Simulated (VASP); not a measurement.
# Graphene and its bilayer, part 2 of 4

What are the lattice, gap and band positions of graphene, and what does a second sheet change?

VASP 6.6.1; optB86b-vdW; plane waves and PAW (C).

So far. Step 2 (Relaxing the monolayer): The run ended after 3 ionic steps, 0.001 eV below its first step, once forces and stress met EDIFFG = -0.015. Step 3 (A second relaxation): The start already met the threshold, so nothing moved.

## 4. Vacuum level and density of states

A static run writes the electrostatic potential without exchange and correlation (LVHAR), which is flat in the vacuum and gives the level to count from. The dipole correction cancels the field that unlike faces would set up across the vacuum.

INCAR

```
SYSTEM = C
PREC = Normal
ENCUT = 520
EDIFF = 1E-06
NELM = 120
ISMEAR = 0
SIGMA = 0.03
LREAL = .FALSE.
ALGO = Fast
GGA = MK
AGGAC = 0
LUSE_VDW = .TRUE.
PARAM1 = 0.1234
PARAM2 = 1
LASPH = .TRUE.
NBANDS = 10
LORBIT = 11
LWAVE = .FALSE.
LCHARG = .TRUE.
IDIPOL = 3
LDIPOL = .TRUE.
DIPOL = 0.5 0.5 0.5
LVHAR = .TRUE.
LVACPOTAV = .TRUE.
NEDOS = 1500
LELF = .TRUE.
```

POSCAR

```
C
1.0
    2.4668068389      0.0000000000      0.0000000000
   -1.2334034195      2.1363173887      0.0000000000
    0.0000000000      0.0000000000     22.0000000000
C
2
Direct
    0.3333333333      0.6666666667      0.5000000000
    0.6666666667      0.3333333333      0.5000000000
```

KPOINTS

```
Automatic mesh
0
Gamma
15 15 1
0 0 0
```

KPOINTS_OPT

```
Line mode
14
Line-mode
Reciprocal
  0.00000000   0.00000000   0.00000000 GAMMA
  0.50000000   0.00000000   0.00000000 M

  0.50000000   0.00000000   0.00000000 M
  0.33333333   0.33333333   0.00000000 K

  0.33333333   0.33333333   0.00000000 K
  0.00000000   0.00000000   0.00000000 GAMMA
```

Potentials, in the order of the species: C (PBE family, release 64).

On the command line:

```console
mpirun -np 4 vasp_std
```

Output:

```text
[banner, memory and clock lines left out]
running    4 mpi-ranks, on    1 nodes
 distrk:  each k-point on    4 cores,    1 groups
 distr:  one band on    1 cores,    4 groups

 POSCAR found type information on POSCAR C
 POSCAR found :  1 types and       2 ions
 [... a notice as in an earlier step ...]

 [... a notice as in an earlier step ...]

 LDA part: xc-table for (Slater+PW92), standard interpolation
|                                                                             |
|           W    W    AA    RRRRR   N    N  II  N    N   GGGG   !!!           |
|           W    W   A  A   R    R  NN   N  II  NN   N  G    G  !!!           |
|           W    W  A    A  R    R  N N  N  II  N N  N  G       !!!           |
|           W WW W  AAAAAA  RRRRR   N  N N  II  N  N N  G  GGG   !            |
|           WW  WW  A    A  R   R   N   NN  II  N   NN  G    G                |
|           W    W  A    A  R    R  N    N  II  N    N   GGGG   !!!           |
|                                                                             |
|     The number of bands has been changed from the values supplied in        |
|     The orbitals not found in the WAVECAR file will be initialized with     |
|     random numbers, which is usually adequate. For correlated               |
|     calculations, however, you should redo the groundstate calculation.     |
|     I found NBANDS = 10. Now, NBANDS = 12.                                  |
|                                                                             |

 POSCAR, INCAR and KPOINTS ok, starting setup
 FFT: planning ... GRIDC
 FFT: planning ... GRID_SOFT
 FFT: planning ... GRID
 WAVECAR not read
 entering main loop
       N       E                     dE             d eps       ncg     rms          rms(c)
DAV:   1     0.586314319825E+02    0.58631E+02   -0.31531E+03   648   0.478E+02
DAV:   2    -0.115921283292E+02   -0.70224E+02   -0.59951E+02   968   0.109E+02
DAV:   3    -0.173035206175E+02   -0.57114E+01   -0.56888E+01   888   0.386E+01
DAV:   4    -0.173736401468E+02   -0.70120E-01   -0.70072E-01   924   0.509E+00
DAV:   5    -0.173745602637E+02   -0.92012E-03   -0.92006E-03   968   0.503E-01    0.637E+00
RMM:   6    -0.164753690952E+02    0.89919E+00   -0.59244E-01   813   0.409E+00    0.368E+00
RMM:   7    -0.161416201988E+02    0.33375E+00   -0.11882E+00   928   0.592E+00    0.916E-01
RMM:   8    -0.161364617926E+02    0.51584E-02   -0.75853E-02   836   0.161E+00    0.658E-01
RMM:   9    -0.161309889823E+02    0.54728E-02   -0.15866E-02   825   0.818E-01    0.137E-01
RMM:  10    -0.161289138506E+02    0.20751E-02   -0.77461E-03   904   0.564E-01    0.475E-02
RMM:  11    -0.161278963959E+02    0.10175E-02   -0.22835E-03   991   0.285E-01    0.743E-02
RMM:  12    -0.161281832072E+02   -0.28681E-03   -0.45278E-04  1029   0.136E-01    0.375E-02
RMM:  13    -0.161290176149E+02   -0.83441E-03   -0.32028E-04   966   0.978E-02    0.194E-02
RMM:  14    -0.161297229045E+02   -0.70529E-03   -0.31788E-04  1028   0.754E-02    0.114E-02
RMM:  15    -0.161297244857E+02   -0.15812E-05   -0.24183E-05   983   0.305E-02    0.105E-02
RMM:  16    -0.161297929518E+02   -0.68466E-04   -0.13739E-05  1025   0.218E-02    0.319E-03
RMM:  17    -0.161298114155E+02   -0.18464E-04   -0.32426E-06   995   0.119E-02    0.484E-03
RMM:  18    -0.161298169540E+02   -0.55385E-05   -0.85706E-07   886   0.588E-03    0.958E-04
RMM:  19    -0.161298180663E+02   -0.11122E-05   -0.27940E-07   899   0.313E-03    0.224E-04
RMM:  20    -0.161298185174E+02   -0.45116E-06   -0.28680E-08   785   0.133E-03
|                                                                             |
|           W    W    AA    RRRRR   N    N  II  N    N   GGGG   !!!           |
|           W    W   A  A   R    R  NN   N  II  NN   N  G    G  !!!           |
|           W    W  A    A  R    R  N N  N  II  N N  N  G       !!!           |
|           W WW W  AAAAAA  RRRRR   N  N N  II  N  N N  G  GGG   !            |
|           WW  WW  A    A  R   R   N   NN  II  N   NN  G    G                |
|           W    W  A    A  R    R  N    N  II  N    N   GGGG   !!!           |
|                                                                             |
|     Did not find any points to average over, which means that no vacuum     |
|     field-free region was found. Please increase the size of  your cell     |
|     in the dimension of the dipole correction to obtain accurate            |
|     workfunction values.                                                    |
|                                                                             |

   1 F= -.16129819E+02 E0= -.16129668E+02  d E =-.300901E-03
 Start KPOINTS_OPT (optional k-point list driver)
k-point batch [1-27\42]
       N       E                     dE             ncg
DAV:   1    -0.739321665284E+03   -0.84574E+04      648
DAV:   2    -0.244610012686E+04   -0.17068E+04      912
DAV:   3    -0.258545549978E+04   -0.13936E+03      896
DAV:   4    -0.258736258338E+04   -0.19071E+01      924
DAV:   5    -0.258738880131E+04   -0.26218E-01      892
DAV:   6    -0.258738965233E+04   -0.85103E-03     1028
DAV:   7    -0.258738965800E+04   -0.56688E-05      904
DAV:   8    -0.258738965802E+04   -0.19519E-07      860
k-point batch [28-42\42]
       N       E                     dE             ncg
DAV:   1     0.430801483601E+04   -0.36818E+04      360
DAV:   2     0.342636502449E+04   -0.88165E+03      552
DAV:   3     0.333416425863E+04   -0.92201E+02      440
DAV:   4     0.333226670358E+04   -0.18976E+01      512
DAV:   5     0.333223133035E+04   -0.35373E-01      488
DAV:   6     0.333223016686E+04   -0.11635E-02      604
DAV:   7     0.333223014767E+04   -0.19191E-04      500
DAV:   8     0.333223014762E+04   -0.52842E-07      492
```

Wall time 13 s (4 MPI ranks of Intel Xeon 6975P-C (Granite Rapids), shared host); peak memory 0.85 GiB; 51 s of CPU time.

From OUTCAR (step 4):

```text
The static configuration has the point symmetry D_6h.

 Found     27 irreducible k-points:

   k-points           NKPTS =     27   k-points in BZ     NKDIM =     27   number of bands    NBANDS=     12

   NELECT =       8.0000    total number of electrons

 E-fermi :  -2.9854

 k-point     1 :       0.0000    0.0000    0.0000
  band No.  band energies     occupation
      1     -22.4432      2.00000
      2     -10.6014      2.00000
      3      -6.0738      2.00000
      4      -6.0738      2.00000
      5      -0.1503      0.00000
      6       0.6139      0.00000
      7       1.1438      0.00000
      8       1.7695      0.00000
      9       2.2687      0.00000
    ...

 k-point     2 :       0.0667    0.0000    0.0000
  band No.  band energies     occupation
      1     -22.3386      2.00000
      2     -10.4760      2.00000
      3      -6.4924      2.00000
      4      -6.2933      2.00000
      5      -0.0075      0.00000
      6       0.7581      0.00000
      7       1.2900      0.00000
      8       1.9149      0.00000
      9       2.4135      0.00000
    ...

Total vdW correction in eV:      1.3311401

  Total       -0.0012739     -0.0012739     -0.0078772      0.0000000      0.0000000      0.0000000
  in kB       -0.0176047     -0.0176047     -0.1088574      0.0000000      0.0000000      0.0000000
  external PRESSURE =      -0.0480222 kB  Pullay stress =       0.0000000 kB

 POSITION                                       TOTAL-FORCE (eV/Angst)
 -----------------------------------------------------------------------------------
     -0.00000      1.42421     11.00000        -0.000000      0.000000      0.000000
      1.23340      0.71211     11.00000         0.000000      0.000000     -0.000000
 -----------------------------------------------------------------------------------
    total drift:                                0.000000      0.000000      0.000000

  FREE ENERGIE OF THE ION-ELECTRON SYSTEM (eV)
  ---------------------------------------------------
  free  energy   TOTEN  =       -16.1298185174 eV

  energy  without entropy=      -16.1295176163  energy(sigma->0) =      -16.12966807

Total vdW correction in eV:      1.3311367

 vacuum level on the upper side and lower side of the slab         1.377         1.377

[... 9 parts as in an earlier step ...]

[... 5 further parts left out ...]
```

This step gave:

```
electronic steps                           : 20
vacuum levels                              : 1.377, 1.377 eV
work functions of the upper and lower face : 4.362, 4.362 eV
```

The electronic bands at the labelled points (eV, zero at the Fermi level; # counts the bands kept):

| point | #1 | #2 | #3 | #4 | #5 | #6 | #7 |
| --- | --- | --- | --- | --- | --- | --- | --- |
| Γ | -7.62 | -3.09 | -3.09 | 2.84 | 3.60 | 4.13 | 4.76 |
| M | -13.20 | -6.44 | -2.36 | 1.67 | 7.42 | 10.71 | 10.88 |
| K | -12.57 | -10.54 | 0.00 | 0.00 | 10.51 | 12.64 | 12.64 |
| Γ | -7.62 | -3.09 | -3.09 | 2.84 | 3.60 | 4.13 | 4.76 |

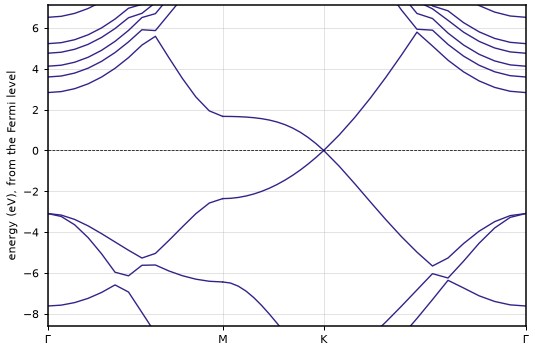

Electronic bands along the path.

Zero at the Fermi level. The planar average of the electrostatic potential by height:

| height (Å) | planar average of the electrostatic potential (eV) |
| --- | --- |
| 0 | 4.36 |
| 2 | 4.36 |
| 4 | 4.36 |
| 6 | 4.36 |
| 8 | 4.36 |
| 10 | 1.89 |
| 12 | 1.89 |
| 14 | 4.36 |
| 16 | 4.36 |
| 18 | 4.36 |
| 20 | 4.36 |

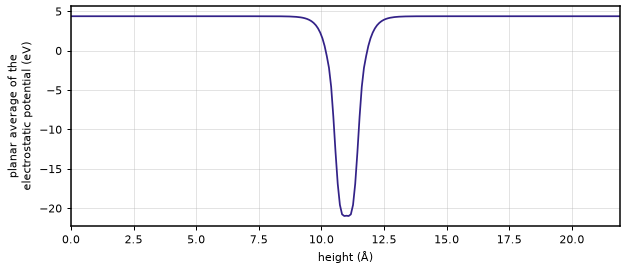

Planar average of the electrostatic potential, plotted against height.

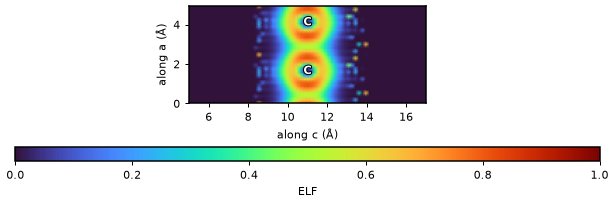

ELF in the ca plane at fractional y = 0.333, with atoms of C within 0.2 Å of it. It is the smooth field of the valence electrons, not physical close to the nuclei. The far vacuum is left out of the map.

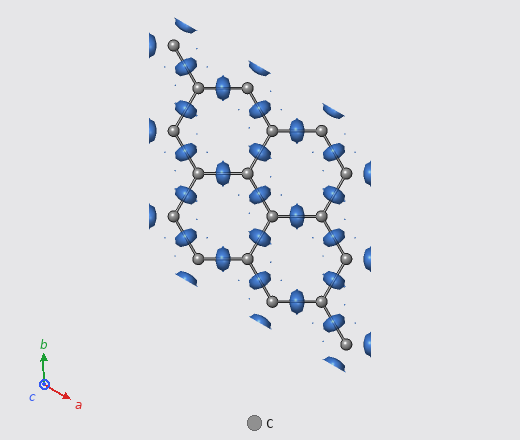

Surface of ELF = 0.85. 3×3×1 cells are drawn.

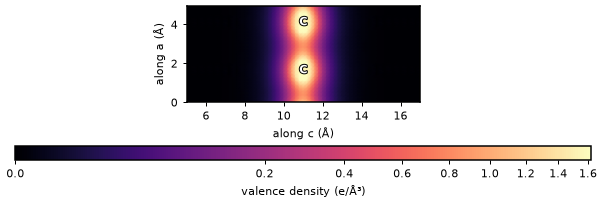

Valence density in the ca plane at fractional y = 0.333, with atoms of C within 0.2 Å of it. It is the smooth field of the valence electrons, not physical close to the nuclei. The colour scale is stretched toward low values. The far vacuum is left out of the map.

The vacuum level lies 4.36 eV above the Fermi level at the upper face; both faces agree, as the slab has next to no dipole.

The program found no field-free point at its default tolerance, but its printed level agrees with the flat part of the planar average.

## 5. The slab in a field, field -0.1

A field across the slab, with the atoms held, gives the electronic response: the dipole changes linearly with the field, and the energy has a linear term from the slab's own dipole and a quadratic one from its polarisability.

INCAR: that of step 4 with these lines changed.

```diff
@@ -18,3 +18,4 @@
 LWAVE = .FALSE.
-LCHARG = .TRUE.
+LCHARG = .FALSE.
+KPAR = 4
 IDIPOL = 3
@@ -22,5 +23,2 @@
 DIPOL = 0.5 0.5 0.5
-LVHAR = .TRUE.
-LVACPOTAV = .TRUE.
-NEDOS = 1500
-LELF = .TRUE.
+EFIELD = -0.1
```

POSCAR is that of step 4.

KPOINTS is that of step 4.

On the command line:

```console
mpirun -np 4 vasp_std
```

Output:

```text
[... set-up lines as in an earlier step ...]
 entering main loop
       N       E                     dE             d eps       ncg     rms          rms(c)
DAV:   1     0.574288483726E+02    0.57429E+02   -0.33500E+03   556   0.580E+02
DAV:   2    -0.112687377675E+02   -0.68698E+02   -0.58171E+02   778   0.116E+02
DAV:   3    -0.172673406937E+02   -0.59986E+01   -0.56777E+01   776   0.448E+01
DAV:   4    -0.173743688941E+02   -0.10703E+00   -0.10699E+00   858   0.580E+00
DAV:   5    -0.173751984903E+02   -0.82960E-03   -0.82958E-03   768   0.437E-01    0.637E+00
RMM:   6    -0.164753700073E+02    0.89983E+00   -0.63214E-01   695   0.500E+00    0.369E+00
RMM:   7    -0.161415841377E+02    0.33379E+00   -0.12882E+00   783   0.727E+00    0.925E-01
RMM:   8    -0.161383856826E+02    0.31985E-02   -0.88812E-02   742   0.204E+00    0.699E-01
RMM:   9    -0.161311626073E+02    0.72231E-02   -0.18557E-02   751   0.103E+00    0.152E-01
RMM:  10    -0.161294387856E+02    0.17238E-02   -0.92012E-03   773   0.714E-01    0.527E-02
RMM:  11    -0.161283353622E+02    0.11034E-02   -0.26533E-03   819   0.359E-01    0.794E-02
RMM:  12    -0.161285010526E+02   -0.16569E-03   -0.63290E-04   828   0.183E-01    0.686E-02
RMM:  13    -0.161292548432E+02   -0.75379E-03   -0.40883E-04   803   0.133E-01    0.182E-02
RMM:  14    -0.161299512226E+02   -0.69638E-03   -0.31091E-04   818   0.926E-02    0.192E-02
RMM:  15    -0.161300238998E+02   -0.72677E-04   -0.37279E-05   828   0.483E-02    0.156E-02
RMM:  16    -0.161300712413E+02   -0.47341E-04   -0.12209E-05   824   0.241E-02    0.322E-03
RMM:  17    -0.161301027153E+02   -0.31474E-04   -0.47256E-06   802   0.152E-02    0.156E-03
RMM:  18    -0.161301225156E+02   -0.19800E-04   -0.12080E-06   742   0.945E-03    0.145E-03
RMM:  19    -0.161301239199E+02   -0.14043E-05   -0.22067E-07   709   0.356E-03    0.123E-03
RMM:  20    -0.161301244798E+02   -0.55988E-06   -0.14870E-07   694   0.269E-03
   1 F= -.16130124E+02 E0= -.16129974E+02  d E =-.300901E-03
```

Elapsed: 31 s, on 4 MPI ranks; peak memory 1.3 GiB.

From OUTCAR (step 5):

```text
   NELECT =       8.0000    total number of electrons

 dipolmoment           0.000000      0.000000     -0.006111 electrons x Angstroem

 E-fermi :  -2.9856

 k-point     1 :       0.0000    0.0000    0.0000
  band No.  band energies     occupation
      1     -22.4434      2.00000
      2     -10.6016      2.00000
      3      -6.0740      2.00000
      4      -6.0740      2.00000
      5      -0.2031      0.00000
      6       0.5623      0.00000
      7       0.8762      0.00000
      8       1.9928      0.00000
      9       2.2242      0.00000
    ...

Total vdW correction in eV:      1.3311338

  Total       -0.0010025     -0.0010025     -0.0089379      0.0000000     -0.0000000      0.0000000
  in kB       -0.0138542     -0.0138542     -0.1235158      0.0000000     -0.0000000      0.0000000
  external PRESSURE =      -0.0504081 kB  Pullay stress =       0.0000000 kB

 POSITION                                       TOTAL-FORCE (eV/Angst)
 -----------------------------------------------------------------------------------
     -0.00000      1.42421     11.00000         0.000000      0.000000      0.000000
      1.23340      0.71211     11.00000        -0.000000      0.000000      0.000000
 -----------------------------------------------------------------------------------
    total drift:                               -0.000000     -0.000000     -0.000010

  FREE ENERGIE OF THE ION-ELECTRON SYSTEM (eV)
  ---------------------------------------------------
  free  energy   TOTEN  =       -16.1301244798 eV

  energy  without entropy=      -16.1298235787  energy(sigma->0) =      -16.12997403

Total vdW correction in eV:      1.3311275

 vacuum level on the upper side and lower side of the slab         2.055         0.136

[... 9 parts as in an earlier step ...]

[... 8 further parts left out ...]
```

This step gave:

```
Fermi energy  : -2.986 eV
dipole moment : 0, 0, -0.006111 e·Å
```

Energy at zero smearing: -16.12997 eV.

## 6. The slab in a field, field 0.1

INCAR: that of step 5 with these lines changed.

```diff
@@ -23,2 +23,2 @@
 DIPOL = 0.5 0.5 0.5
-EFIELD = -0.1
+EFIELD = 0.1
```

POSCAR is that of step 5.

KPOINTS is that of step 5.

On the command line:

```console
mpirun -np 4 vasp_std
```

Output:

```text
[... set-up lines as in an earlier step ...]
 entering main loop
       N       E                     dE             d eps       ncg     rms          rms(c)
DAV:   1     0.574013973607E+02    0.57401E+02   -0.33517E+03   556   0.580E+02
DAV:   2    -0.111952996807E+02   -0.68597E+02   -0.58120E+02   770   0.116E+02
DAV:   3    -0.172977822237E+02   -0.61025E+01   -0.57624E+01   764   0.450E+01
DAV:   4    -0.173745565979E+02   -0.76774E-01   -0.76756E-01   866   0.554E+00
[...]
RMM:  18    -0.161301227966E+02   -0.21082E-04   -0.11850E-06   744   0.939E-03    0.135E-03
RMM:  19    -0.161301239062E+02   -0.11096E-05   -0.17586E-07   704   0.329E-03    0.118E-03
RMM:  20    -0.161301245109E+02   -0.60471E-06   -0.14990E-07   693   0.273E-03
   1 F= -.16130125E+02 E0= -.16129974E+02  d E =-.300901E-03
```

It took 32 s on 4 MPI ranks; peak memory 1.3 GiB.

OUTCAR, selected parts (step 6):

```text
  Total       -0.0009825     -0.0009825     -0.0086583      0.0000000     -0.0000000      0.0000000
  in kB       -0.0135773     -0.0135773     -0.1196513      0.0000000     -0.0000000      0.0000000
  external PRESSURE =      -0.0489353 kB  Pullay stress =       0.0000000 kB

 POSITION                                       TOTAL-FORCE (eV/Angst)
 -----------------------------------------------------------------------------------
     -0.00000      1.42421     11.00000         0.000000     -0.000000      0.000000
      1.23340      0.71211     11.00000         0.000000      0.000000      0.000000
 -----------------------------------------------------------------------------------
    total drift:                                0.000000      0.000000      0.000007

  FREE ENERGIE OF THE ION-ELECTRON SYSTEM (eV)
  ---------------------------------------------------
  free  energy   TOTEN  =       -16.1301245109 eV

  energy  without entropy=      -16.1298236098  energy(sigma->0) =      -16.12997406

[... 2 parts as in an earlier step ...]

[... 1 further part left out ...]
[key lines of the parts left out:]
E-fermi :  -2.9856
```

Numbers from this step:

- dipole moment: 0, 0, 0.006111 e·Å

Energy at zero smearing: -16.12997 eV.

(Continued in part 3 of 4.)

[Lines on the potential files, build, host, timing and source positions are cut from VASP's logs without a mark.]

[Logs are printed without paths, hosts, clocks, repeated set-up lines and the standing remarks that a program may print on its own settings, such as how far it seeks lower states.]

[Hosts, paths, dates, database ids (printed as entryN), source tags and the programs' standing remarks are cut or masked in the printed files.]

[Runs that stopped without an error message from VASP are left out.]

[In band tables of VASP the shares of atoms and orbitals are scaled to a sum of 1 inside the atoms' spheres.]
